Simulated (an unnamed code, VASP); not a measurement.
## Cross-check of AlN between VASP and the unnamed code

One calculation is typed for both programs; each brings its own data sets and cutoff. How far apart do they land? The cell is generated by rule, not measured, and may not be a known phase. The cell is taken from a series of runs on this material, whose earlier steps may have relaxed or scaled it; both programs get it as it stands.

Calculated with the unnamed code; plane waves, with VASP 6.6.1 beside it; zone-centre phonons at LDA.

The structure was built from a prototype and need not be the compound's stable phase.

### 1. The structure

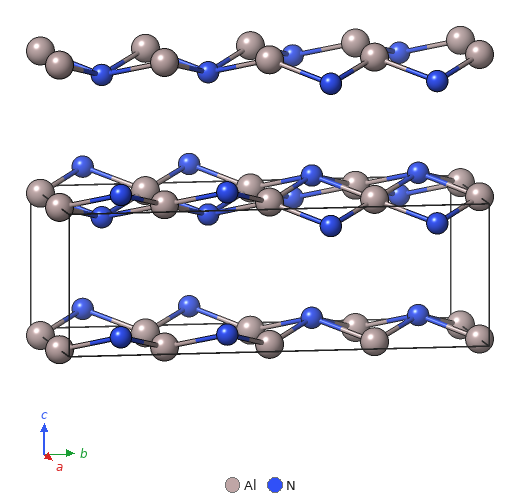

The starting structure, seen slightly off an axis (aluminium light grey, nitrogen blue). 1×1×2 cells are drawn. This picture shows the conventional cell, with its axes. Some periodic images of atoms are drawn too.

Structure file:

```xyz
8
Lattice="2.5685 -5.2236 0.0000 2.5685 5.2236 0.0000 0.0000 0.0000 3.5133" Properties=species:S:1:pos:R:3 pbc="T T T"
Al    1.2842    0.0000    0.0000
Al    3.8527    0.0000    0.0000
Al    1.2842   -2.6118    0.0000
Al    1.2842    2.6118    0.0000
N     2.5685   -3.9352    3.0641
N     2.5685    1.2885    0.4492
N     2.5685    3.9352    0.4492
N     2.5685   -1.2885    3.0641
```

### 2. VASP: zone-centre phonons, LDA

Second derivatives magnify differences that forces hide, and they need a tight electronic threshold.

Lines of VASP's logs that name or quote its potential files are left out.

The input, INCAR:

```
SYSTEM = AlN
PREC = Accurate
ENCUT = 600
EDIFF = 1E-08
NELM = 120
ISMEAR = 0
SIGMA = 0.01
LREAL = .FALSE.
ALGO = Normal
GGA = CA
NBANDS = 24
LORBIT = 11
LWAVE = .FALSE.
LCHARG = .FALSE.
ISIF = 2
IBRION = 8
LEPSILON = .TRUE.
LASPH = .TRUE.
GGA_COMPAT = .FALSE.
EFERMI = MIDGAP
KPAR = 2
```

The input, POSCAR:

```
AlN
1.0
    2.5684749261     -5.2236370045      0.0000000000
    2.5684749261      5.2236370045      0.0000000000
    0.0000000000      0.0000000000      3.5132538904
Al N
4 4
Direct
    0.2500000000      0.2500000000      0.0000000000
    0.7500000000      0.7500000000      0.0000000000
    0.5000000000      0.0000000000      0.0000000000
    0.0000000000      0.5000000000      0.0000000000
    0.8766704672      0.1233295328      0.8721519388
    0.3766704672      0.6233295328      0.1278480612
    0.1233295328      0.8766704672      0.1278480612
    0.6233295328      0.3766704672      0.8721519388
```

The input, KPOINTS:

```
Automatic mesh
0
Gamma
6 6 8
0 0 0
```

PAW data sets: Al and N (LDA family, release 64).

Started as:

```
> mpirun -np 2 vasp_std
```

Numbers of over 12 decimals in the logs are rounded to 6 here.

What it wrote:

```text
[banner, memory and clock lines left out]
running    2 mpi-ranks, on    1 nodes
 distrk:  each k-point on    1 cores,    2 groups
 distr:  one band on    1 cores,    1 groups

 POSCAR found type information on POSCAR AlN
 POSCAR found :  2 types and       8 ions
 LDA part: xc-table for (Slater(with rela. corr.)+CA(PZ))
 , standard interpolation
 POSCAR, INCAR and KPOINTS ok, starting setup
 FFT: planning ... GRIDC
 FFT: planning ... GRID_SOFT
 FFT: planning ... GRID
 WAVECAR not read
 entering main loop
       N       E                     dE             d eps       ncg     rms          rms(c)
DAV:   1     0.131192351210E+03    0.13119E+03   -0.15845E+04  3120   0.132E+03
DAV:   2    -0.603286547522E+02   -0.19152E+03   -0.17710E+03  4432   0.238E+02
DAV:   3    -0.724060312322E+02   -0.12077E+02   -0.11988E+02  4104   0.643E+01
DAV:   4    -0.725385681914E+02   -0.13254E+00   -0.13250E+00  3632   0.770E+00
DAV:   5    -0.725407343111E+02   -0.21661E-02   -0.21655E-02  4120   0.964E-01    0.183E+01
DAV:   6    -0.603339413287E+02    0.12207E+02   -0.42247E+01  3376   0.342E+01    0.658E+00
DAV:   7    -0.599675747380E+02    0.36637E+00   -0.10276E+00  3968   0.589E+00    0.403E+00
DAV:   8    -0.597442138023E+02    0.22336E+00   -0.32152E-01  3696   0.378E+00    0.399E-01
DAV:   9    -0.597427112095E+02    0.15026E-02   -0.26847E-02  3928   0.956E-01    0.355E-01
DAV:  10    -0.597425312762E+02    0.17993E-03   -0.18075E-03  3832   0.290E-01    0.120E-01
DAV:  11    -0.597425432653E+02   -0.11989E-04   -0.59710E-04  3840   0.151E-01    0.408E-02
DAV:  12    -0.597425425759E+02    0.68944E-06   -0.40182E-05  3992   0.397E-02    0.211E-02
DAV:  13    -0.597425396256E+02    0.29502E-05   -0.13149E-05  3832   0.214E-02    0.260E-03
DAV:  14    -0.597425396837E+02   -0.58025E-07   -0.47026E-07  3824   0.426E-03    0.991E-04
DAV:  15    -0.597425396854E+02   -0.17160E-08   -0.26781E-08  3568   0.958E-04
   1 F= -.59742540E+02 E0= -.59742540E+02  d E =0.000000E+00
 Linear response reoptimize wavefunctions to high precision
DAV:   1    -0.597425396839E+02    0.14570E-08   -0.35303E-09  2688   0.438E-04
DAV:   2    -0.597425396840E+02   -0.50250E-10   -0.58561E-10  2408   0.159E-04
 Linear response G [H, r] |phi>, progress :
  Direction:   1
       N       E                     dE             d eps       ncg     rms
RMM:   1    -0.129986277027E+03   -0.12999E+03    0.46505E+01  7309   0.770E+01
RMM:   2    -0.116153017888E+03    0.13833E+02   -0.87285E+00  5131   0.166E+01
RMM:   3    -0.116215002197E+03   -0.61984E-01   -0.12262E-01  5296   0.187E+00
RMM:   4    -0.116217682233E+03   -0.26800E-02   -0.26802E-03  5518   0.296E-01
RMM:   5    -0.116217785625E+03   -0.10339E-03   -0.63059E-05  5501   0.550E-02
RMM:   6    -0.116217796745E+03   -0.11120E-04    0.19852E-06  5673   0.114E-02
RMM:   7    -0.116217797922E+03   -0.11774E-05   -0.15948E-06  5653   0.331E-03
RMM:   8    -0.116217798131E+03   -0.20875E-06   -0.51540E-07  5445   0.173E-03
RMM:   9    -0.116217798160E+03   -0.29808E-07    0.21021E-05  4593   0.145E-03
RMM:  10    -0.116217798114E+03    0.46273E-07    0.10971E-04  3892   0.140E-03
RMM:  11    -0.116217798225E+03   -0.11049E-06    0.18535E-05  3638   0.139E-03
RMM:  12    -0.116217798315E+03   -0.90692E-07   -0.15672E-06  3586   0.138E-03
 Linear response G [H, r] |phi>, progress :
  Direction:   2
       N       E                     dE             d eps       ncg     rms
RMM:   1    -0.134244037162E+03   -0.13424E+03    0.27675E+01  7516   0.773E+01
RMM:   2    -0.116227736941E+03    0.18016E+02   -0.93722E+00  5120   0.173E+01
RMM:   3    -0.116322408061E+03   -0.94671E-01   -0.13999E-01  5304   0.197E+00
RMM:   4    -0.116326725161E+03   -0.43171E-02   -0.11998E-02  5444   0.301E-01
RMM:   5    -0.116326145951E+03    0.57921E-03   -0.26390E-03  5479   0.561E-02
RMM:   6    -0.116325977675E+03    0.16828E-03   -0.78074E-04  5601   0.113E-02
RMM:   7    -0.116325914030E+03    0.63645E-04   -0.13389E-04  5638   0.315E-03
RMM:   8    -0.116325896737E+03    0.17293E-04    0.33933E-05  5443   0.156E-03
RMM:   9    -0.116325890957E+03    0.57798E-05    0.12374E-04  4686   0.128E-03
RMM:  10    -0.116325889779E+03    0.11783E-05    0.23120E-04  3887   0.124E-03
RMM:  11    -0.116325890521E+03   -0.74214E-06    0.99379E-05  3669   0.122E-03
RMM:  12    -0.116325892785E+03   -0.22636E-05    0.10312E-04  3622   0.121E-03
 Linear response G [H, r] |phi>, progress :
  Direction:   3
       N       E                     dE             d eps       ncg     rms
RMM:   1    -0.115703278359E+03   -0.11570E+03    0.20884E+02  6902   0.858E+01
RMM:   2    -0.116145285310E+03   -0.44201E+00   -0.72227E+00  4980   0.152E+01
RMM:   3    -0.116235397506E+03   -0.90112E-01   -0.11421E-01  5219   0.175E+00
RMM:   4    -0.116237820991E+03   -0.24235E-02   -0.36775E-03  5465   0.286E-01
RMM:   5    -0.116237905584E+03   -0.84593E-04   -0.17687E-04  5550   0.540E-02
[...]
first order change of Fermi-energy   0.25251E-05
 force on displaced ion       1 direction 2 :  -0.000 -28.938   0.000
 Born effective charge ion    1 direction 2 :   0.000   3.204   0.000
 Linear response progress:
  Degree of freedom:   3/  9
       N       E                     dE             d eps       ncg     rms          rms(c)
RMM:   1    -0.730542616387E-02   -0.73054E-02   -0.47057E-03 12338   0.607E-01
[...]
RMM:   5    -0.108211732826E-01    0.11000E-05   -0.40361E-05  7576   0.275E-02    0.703E-03
RMM:   6    -0.108152602579E-01    0.59130E-05   -0.62000E-06  7579   0.108E-02    0.182E-03
RMM:   7    -0.108139799947E-01    0.12803E-05    0.41408E-07  7510   0.288E-03    0.836E-04
RMM:   8    -0.108142731194E-01   -0.29312E-06   -0.35549E-08  7497   0.147E-03    0.277E-04
RMM:   9    -0.108142631365E-01    0.99829E-08    0.99093E-08  7605   0.407E-04    0.444E-05
 first order change of Fermi-energy   0.83947E-06
 force on displaced ion       3 direction 2 :  -0.000 -26.321   0.000
 Born effective charge ion    3 direction 2 :   0.000   3.184   0.000
 Linear response progress:
  Degree of freedom:   6/  9
       N       E                     dE             d eps       ncg     rms          rms(c)
RMM:   1    -0.687020513670E-02   -0.68702E-02   -0.31952E-03 10785   0.585E-01
RMM:   2    -0.545284254540E-02    0.14174E-02   -0.67634E-04  6824   0.155E-01    0.729E-02
RMM:   3    -0.528135430184E-02    0.17149E-03   -0.25078E-04  7081   0.717E-02    0.386E-02
RMM:   4    -0.521120435354E-02    0.70150E-04   -0.13803E-05  7238   0.190E-02    0.224E-02
RMM:   5    -0.513862688279E-02    0.72577E-04   -0.72583E-06  7092   0.143E-02    0.297E-03
RMM:   6    -0.512456906493E-02    0.14058E-04   -0.86107E-07  7359   0.425E-03    0.102E-03
RMM:   7    -0.512286082705E-02    0.17082E-05   -0.38411E-08  7420   0.132E-03    0.298E-04
RMM:   8    -0.512238777446E-02    0.47305E-06    0.89256E-10  7595   0.282E-04    0.627E-05
RMM:   9    -0.512244608279E-02   -0.58308E-07   -0.18381E-09  7709   0.793E-05    0.184E-05
RMM:  10    -0.512247175171E-02   -0.25669E-07   -0.90318E-10  7804   0.250E-05    0.342E-06
RMM:  11    -0.512247507804E-02   -0.33263E-08    0.40341E-09  7714   0.914E-06    0.121E-06
 first order change of Fermi-energy   0.58264E-04
 force on displaced ion       3 direction 3 :   3.092   0.000  -3.540
 Born effective charge ion    3 direction 3 :  -0.341   0.000   1.695
 Linear response progress:
  Degree of freedom:   7/  9
       N       E                     dE             d eps       ncg     rms          rms(c)
RMM:   1    -0.248626915320E+00   -0.24863E+00    0.22387E-01 13655   0.274E+00
RMM:   2    -0.245025434385E+00    0.36015E-02   -0.83765E-03 11324   0.454E-01    0.206E-01
RMM:   3    -0.245123816200E+00   -0.98382E-04   -0.30208E-03 11463   0.237E-01    0.954E-02
RMM:   4    -0.246478537829E+00   -0.13547E-02   -0.15814E-03 12060   0.158E-01    0.236E-02
RMM:   5    -0.246578649758E+00   -0.10011E-03   -0.60249E-05 12087   0.349E-02    0.485E-03
RMM:   6    -0.246643575967E+00   -0.64926E-04   -0.60687E-06 12660   0.966E-03    0.215E-03
RMM:   7    -0.246635770629E+00    0.78053E-05   -0.19841E-07 12766   0.236E-03    0.434E-04
RMM:   8    -0.246637731265E+00   -0.19606E-05   -0.15776E-08 12678   0.560E-04    0.186E-04
RMM:   9    -0.246636043628E+00    0.16876E-05   -0.26149E-09 12914   0.183E-04    0.413E-05
RMM:  10    -0.246635949016E+00    0.94612E-07   -0.37357E-09 13134   0.548E-05    0.148E-05
RMM:  11    -0.246635908951E+00    0.40065E-07   -0.98547E-09 13249   0.328E-05    0.227E-06
RMM:  12    -0.246635901323E+00    0.76278E-08   -0.16837E-08 12568   0.273E-05    0.723E-07
 first order change of Fermi-energy  -0.21575E-04
 force on displaced ion       5 direction 1 : -23.790   0.001  -0.000
 Born effective charge ion    5 direction 1 :  -3.067   0.000  -0.000
 Linear response progress:
  Degree of freedom:   8/  9
       N       E                     dE             d eps       ncg     rms          rms(c)
RMM:   1    -0.250234029568E+00   -0.25023E+00    0.22264E-01  8225   0.275E+00
RMM:   2    -0.246468062257E+00    0.37660E-02   -0.91312E-03  6839   0.469E-01    0.210E-01
RMM:   3    -0.246452537730E+00    0.15525E-04   -0.35835E-03  6979   0.250E-01    0.961E-02
RMM:   4    -0.247584648347E+00   -0.11321E-02   -0.11907E-03  7020   0.144E-01    0.278E-02
RMM:   5    -0.247827490857E+00   -0.24284E-03   -0.53987E-05  7417   0.314E-02    0.131E-02
RMM:   6    -0.247879993956E+00   -0.52503E-04   -0.72873E-06  7445   0.112E-02    0.342E-03
RMM:   7    -0.247912656278E+00   -0.32662E-04   -0.40022E-07  7550   0.373E-03    0.982E-04
RMM:   8    -0.247901443739E+00    0.11213E-04   -0.34977E-08  7123   0.124E-03    0.308E-04
RMM:   9    -0.247899520736E+00    0.19230E-05   -0.41201E-08  7672   0.351E-04    0.130E-04
RMM:  10    -0.247900373848E+00   -0.85311E-06   -0.34692E-10  7758   0.147E-04    0.217E-05
RMM:  11    -0.247900215722E+00    0.15813E-06   -0.15555E-08  7772   0.618E-05    0.129E-05
RMM:  12    -0.247900291978E+00   -0.76256E-07   -0.23728E-08  7895   0.422E-05    0.227E-06
RMM:  13    -0.247900285627E+00    0.63512E-08   -0.16302E-08  7898   0.336E-05    0.110E-06
 first order change of Fermi-energy   0.14461E+00
 force on displaced ion       5 direction 2 :   0.000 -26.609   1.759
 Born effective charge ion    5 direction 2 :   0.000  -3.194   0.038
 Linear response progress:
  Degree of freedom:   9/  9
       N       E                     dE             d eps       ncg     rms          rms(c)
RMM:   1    -0.235962635794E+00   -0.23596E+00    0.99807E-02  8160   0.261E+00
RMM:   2    -0.231892381808E+00    0.40703E-02   -0.60388E-03  6673   0.401E-01    0.159E-01
RMM:   3    -0.232568603168E+00   -0.67622E-03   -0.14825E-03  6808   0.181E-01    0.733E-02
RMM:   4    -0.233621624215E+00   -0.10530E-02   -0.49338E-04  6476   0.107E-01    0.208E-02
RMM:   5    -0.233887654139E+00   -0.26603E-03   -0.59964E-05  7469   0.322E-02    0.104E-02
RMM:   6    -0.233846775117E+00    0.40879E-04   -0.24522E-06  7156   0.814E-03    0.254E-03
RMM:   7    -0.233867010531E+00   -0.20235E-04   -0.26576E-07  7615   0.236E-03    0.679E-04
RMM:   8    -0.233867652635E+00   -0.64210E-06   -0.32150E-08  7598   0.445E-04    0.332E-04
RMM:   9    -0.233866451788E+00    0.12008E-05   -0.20445E-08  7577   0.277E-04    0.570E-05
RMM:  10    -0.233867058930E+00   -0.60714E-06   -0.81671E-09  7797   0.103E-04    0.256E-05
RMM:  11    -0.233866865847E+00    0.19308E-06   -0.28051E-09  7788   0.527E-05    0.641E-06
RMM:  12    -0.233866911976E+00   -0.46129E-07   -0.82347E-09  8085   0.340E-05    0.202E-06
RMM:  13    -0.233866911232E+00    0.74395E-09    0.19624E-09  7513   0.302E-05    0.448E-07
 first order change of Fermi-energy  -0.19288E+00
 force on displaced ion       5 direction 3 :  -0.000   1.758  -4.663
 Born effective charge ion    5 direction 3 :   0.000   0.008  -1.676
 Born effective charges drift removed
 Linear response finished
```

(Continued in part 2 of 3.)

[Lines on the potential files, build, host, timing and source positions are cut from VASP's logs without a mark.]

[Logs are printed without paths, hosts, clocks, repeated set-up lines and the standing remarks that a program may print on its own settings, such as how far it seeks lower states.]

[Hosts, paths, dates, database ids (printed as entryN), source tags and the programs' standing remarks are cut or masked in the printed files.]
